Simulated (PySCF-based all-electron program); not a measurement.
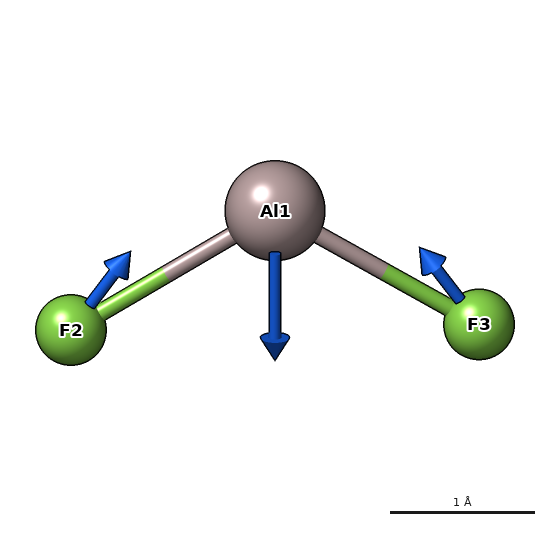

Arrows show the forces on the atoms, 2 Å of arrow for 1 eV/Å; forces under a tenth of the largest aren't drawn. The species is neutral and a spin doublet. Level of theory: PBE, all-electron, scalar-relativistic (spin-free Dirac), large uncontracted Gaussian sets (PySCF-based all-electron program).

Q: On which atom is the force largest, and how large is it?

A: On Al1: 0.41 eV/Å.

List the force components in the frame of the picture (x right, y up, z towards the viewer), in eV/Å.

| atom | Fx | Fy | Fz |
| --- | --- | --- | --- |
| Al1 | 0.00 | −0.38 | −0.15 |
| F2 | 0.15 | 0.19 | 0.07 |
| F3 | −0.15 | 0.19 | 0.08 |
